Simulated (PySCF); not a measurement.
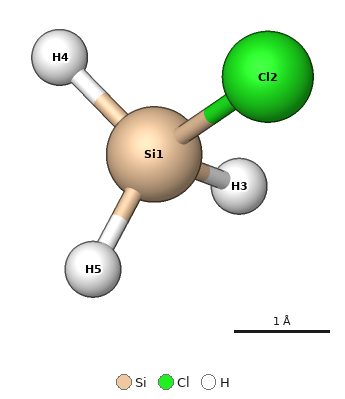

Fig. 1: The structure as given in the input (ball-and-stick view, seen at a tilt; atoms are numbered from 1 in the order of the input). Bond lengths as drawn: Cl–Si 2.08 Å and H–Si 1.48 Å.

# Geometry relaxation of SiH3Cl

System: SiH3Cl.
Method: RKS PBE0-D4/def2-TZVP, density fitting (PySCF 2.14.0).

Output
```
relax step 1: E = -20443.389974 eV, largest force component 0.5105 eV/A
relax step 2: E = -20443.394525 eV, largest force component 0.3433 eV/A
relax step 3: E = -20443.397681 eV, largest force component 0.0287 eV/A
relax step 4: E = -20443.397716 eV, largest force component 0.0052 eV/A
```

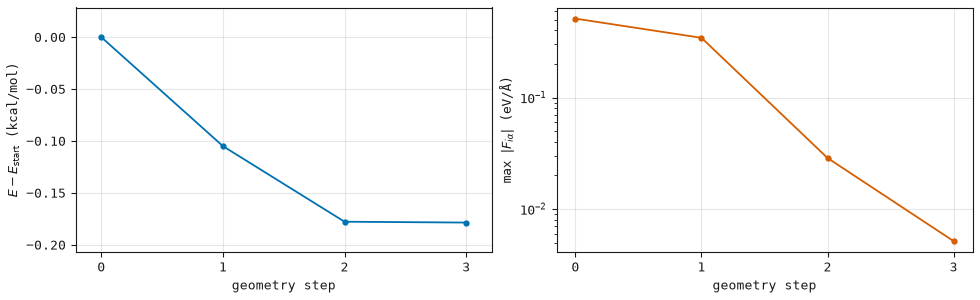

Fig. 2: Progress of the relaxation, step by step (the first geometry is step 0 here and step 1 in the log).

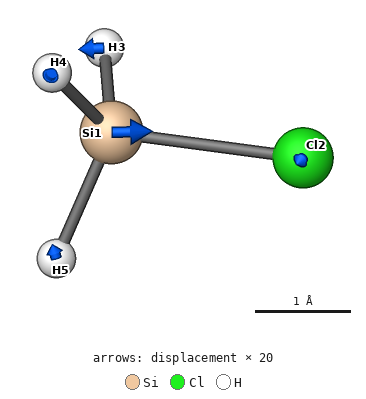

Fig. 3: The starting structure with the displacements as blue arrows, magnified 20 times (ball-and-stick view, seen at a tilt). The two geometries are laid on each other by the best rigid fit. The atom that moves furthest after the best rigid fit is Si1 (0.022 Å). By element the largest moves are Si 0.022 Å, H 0.014 Å, Cl 0.007 Å. Among the contacts that change: Si1–Cl2 2.077 → 2.053 Å. After 3 geometry steps the energy has fallen by 0.18 kcal/mol. The largest force component goes from 0.51 to 0.0052 eV/Å. (Atoms are counted from 1 in the order of the input.)

```
Total energy -20443.397716 eV, <S^2> 0.0000
```

Trajectory as extended XYZ (Å, eV, eV/Å), 4 frames, from step=1 to step=4
```
5
Properties=species:S:1:pos:R:3:forces:R:3 step=1 energy=-20443.38997
Si   -0.3604    0.6678   -0.6223    0.5105  -0.2567  -0.1023
Cl    1.4091   -0.4172   -0.6931   -0.2972   0.1642   0.0391
H    -0.4045    1.4908   -1.8506   -0.0831   0.0431   0.0114
H    -0.3214    1.5135    0.5887   -0.0600   0.0325   0.0323
H    -1.4786   -0.2972   -0.5809   -0.0703   0.0169   0.0196
5
Properties=species:S:1:pos:R:3:forces:R:3 step=2 energy=-20443.39452
Si   -0.3299    0.6534   -0.6298   -0.3433   0.1953   0.0343
Cl    1.4012   -0.4181   -0.6836    0.2493  -0.1489  -0.0160
H    -0.4215    1.4969   -1.8447    0.0348  -0.0203  -0.0018
H    -0.3297    1.5096    0.5801    0.0278  -0.0154  -0.0099
H    -1.4765   -0.2847   -0.5798    0.0314  -0.0108  -0.0065
5
Properties=species:S:1:pos:R:3:forces:R:3 step=3 energy=-20443.39768
Si   -0.3402    0.6594   -0.6290    0.0164  -0.0190   0.0129
Cl    1.4051   -0.4248   -0.6765   -0.0287   0.0198  -0.0022
H    -0.4119    1.4940   -1.8497    0.0054   0.0006  -0.0060
H    -0.3303    1.5139    0.5804    0.0031  -0.0011  -0.0028
H    -1.4797   -0.2854   -0.5824    0.0037  -0.0002  -0.0020
5
Properties=species:S:1:pos:R:3:forces:R:3 step=4 energy=-20443.39772
Si   -0.3411    0.6591   -0.6279    0.0042   0.0010  -0.0052
Cl    1.4038   -0.4219   -0.6792    0.0042  -0.0035   0.0013
H    -0.4119    1.4935   -1.8492   -0.0032   0.0010   0.0014
H    -0.3295    1.5133    0.5814   -0.0023   0.0011   0.0016
H    -1.4791   -0.2871   -0.5819   -0.0030   0.0003   0.0010
```

This output came from the following input.

Input
```python
import json, numpy as np
from pyscf import gto, scf, dft, mp, cc
EV, BOHR = 27.211386245988, 0.529177210903
mol = gto.M(atom="""
Si -0.360370 0.667775 -0.622270
Cl 1.409124 -0.417172 -0.693104
H -0.404490 1.490766 -1.850620
H -0.321423 1.513484 0.588660
H -1.478559 -0.297157 -0.580938
""", basis="def2-tzvp", charge=0, spin=0, max_memory=7225, verbose=0)
def mean_field(mol, dm=None):
    mf = dft.RKS(mol, xc="pbe0").density_fit()
    mf.conv_tol = 1e-9; mf.grids.level = 4
    mf.kernel(dm0=dm)
    if not mf.converged: mf = mf.newton().run(mf.mo_coeff, mf.mo_occ)
    assert mf.converged
    return mf
def d4(mol):
    from pyscf.dispersion.dftd4 import DFTD4Dispersion
    real = gto.M(atom=[(mol.atom_pure_symbol(i), mol.atom_coord(i)) for i in range(5)], unit='B', charge=mol.charge, spin=None, basis='def2-svp', verbose=0)
    r = DFTD4Dispersion(real, xc="pbe0", atm=True).get_dispersion(grad=True); return r["energy"], r["gradient"]
def energy_and_gradient(mol, dm=None):
    mf = mean_field(mol, dm); e, g = d4(mol)
    return mf, (mf.e_tot + e) * EV, (mf.nuc_grad_method().kernel()[:5] + g) * EV / BOHR
out = {}
# rational-function steps on a BFGS-updated Hessian; the first Hessian (eV/A^2) comes from GFN2-xTB
H = np.load("h0.npy"); x = mol.atom_coords(unit="A").ravel(); dm = old = None; trust = 0.2; steps = []
for it in range(90):
    mol.set_geom_(x.reshape(-1, 3), unit="A"); mf, e, g = energy_and_gradient(mol, dm); g = g.ravel(); dm = mf.make_rdm1()
    print(f"relax step {it + 1}: E = {e:.6f} eV, largest force component {abs(g).max():.4f} eV/A", flush=True); steps.append([e, x.reshape(-1, 3).tolist(), (-g).reshape(-1, 3).tolist()])
    if abs(g).max() < 0.008: out['converged'] = True; break
    if old is not None:
        s, z = x - old[0], g - old[1]
        if s @ z > 1e-8: H = H + np.outer(z, z) / (s @ z) - np.outer(H @ s, H @ s) / (s @ H @ s)
        trust = max(0.03, trust / 2) if e > old[2] + 1e-4 else min(0.35, trust * 1.3)
    w, V = np.linalg.eigh(H); w = np.maximum(abs(w), 0.08); f = V.T @ g; M = np.diag(np.append(w, 0.0)); M[-1, :-1] = M[:-1, -1] = f
    dx = V @ (-f / (w - np.linalg.eigvalsh(M)[0])); big = np.linalg.norm(dx.reshape(-1, 3), axis=1).max(); dx *= min(1, trust / big)
    old = (x, g, e); x = x + dx
out.update(energy=e, forces=steps[-1][2], positions=steps[-1][1], steps=steps)
out['s2'] = mf.spin_square()[0]; out['nelec'] = mol.nelec
print(f"Total energy {out['energy']:.6f} eV, <S^2> {out['s2']:.4f}")
json.dump(out, open("out.json", "w"), default=float)
```

Launch command:
```bash
OMP_NUM_THREADS=4 python run.py
```

Summary

| quantity | value |
| --- | --- |
| outcome | converged |
| total energy | −20443.3977 eV |
| largest force (length of the vector) at the end | 0.007 eV/Å |
| hardware | 4 threads of Arm Neoverse V2, 23 GiB of memory available, shared host |
| wall time | 9.2 s (CPU time 30 s) |
| peak memory | 0.9 GiB |
